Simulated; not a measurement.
**Redistribution: C4H9Cl + C2H4FI → C3H7Cl + C3H6FI**

Species: C4H9Cl (2-chlorobutane) `CCC(C)Cl`, singlet; C2H4FI (1-fluoro-2-iodoethane) `FCCI`, singlet; C3H7Cl (2-chloropropane) `CC(C)Cl`, singlet; C3H6FI `CC(I)CF`, singlet. The partners trade CH3 for H; both sit on C, so the bond types are kept.

Shapes, held fixed at every level: PBE0-D4/def2-TZVP. Flexible molecules stand in one conformer, not always the lowest. Programs: an electronic-structure code. Electronic energies: no zero-point or thermal term.

```json
{"level": "HF/def2-TZVPP", "kind": "Hartree–Fock", "ΔE (kJ/mol)": "+1.2", "less CCSD(T)/def2-TZVPP": "+4.5", "core time (sum over the molecules)": "–"}
{"level": "r2SCAN-D4/def2-TZVPP", "kind": "meta-GGA", "ΔE (kJ/mol)": "-4.5", "less CCSD(T)/def2-TZVPP": "-1.2", "core time (sum over the molecules)": "57 s"}
{"level": "B3LYP-D4/def2-TZVPP", "kind": "global hybrid", "ΔE (kJ/mol)": "-3.3", "less CCSD(T)/def2-TZVPP": "0.0", "core time (sum over the molecules)": "60 s"}
{"level": "PBE0-D4/def2-TZVPP", "kind": "global hybrid", "ΔE (kJ/mol)": "-2.5", "less CCSD(T)/def2-TZVPP": "+0.8", "core time (sum over the molecules)": "38 s"}
{"level": "wB97X-V/def2-TZVPP", "kind": "range-separated hybrid", "ΔE (kJ/mol)": "-1.9", "less CCSD(T)/def2-TZVPP": "+1.4", "core time (sum over the molecules)": "95 s"}
{"level": "CCSD/def2-TZVPP", "kind": "coupled cluster or CI", "ΔE (kJ/mol)": "-2.4", "less CCSD(T)/def2-TZVPP": "+0.9", "core time (sum over the molecules)": "–"}
{"level": "CCSD(T)/def2-TZVPP", "kind": "coupled cluster or CI", "ΔE (kJ/mol)": "-3.3", "less CCSD(T)/def2-TZVPP": "0.0", "core time (sum over the molecules)": "40 min"}
```

The highest level, CCSD(T)/def2-TZVPP, gives ΔE = -3.3 kJ/mol; the levels span -4.5 to +1.2. That is about zero within the method's error. They disagree on the sign: 1 of 7 are positive. The column of differences is taken from that level and isn't an error. No measured value is set beside it here. For atoms past krypton def2 sets carry core potentials with scalar relativity. Outer-core shells of I are correlated, in sets that cover them unevenly. Core time is wall time times threads, on shared x86 and Arm servers, and rough.

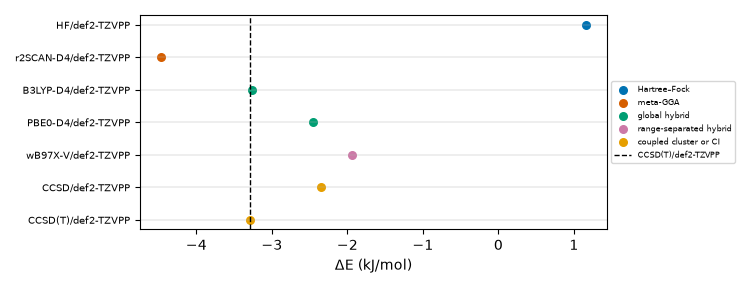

The values of the table, level by level.

Wall time of the runs with 8 to 14 atoms in the input: PBE0-D4/def2-TZVPP single point (4 runs), 3.1 to 4.1 s each; B3LYP-D4/def2-TZVPP single point (4 runs), 3.9 to 6.5 s each; r2SCAN-D4/def2-TZVPP single point (4 runs), 4.9 to 7 s each; wB97X-V/def2-TZVPP single point (4 runs), 6.5 to 11 s each; PBE0-D4/def2-TZVP vibrational analysis (3 runs), 2.1 to 3.4 min each; CCSD(T)/def2-TZVPP single point (4 runs), 96 s to 6.8 min each. They ran on 2 to 4 threads of Arm Neoverse V1 or Arm Neoverse V2 (where recorded). Launch command of the longest: `dft run in.yaml --threads 2 --pin off --events-out ev --progress --plain --max-ram 4352MiB`. Each time covers all that its run computed. Some hosts were shared, and the program was a development build.
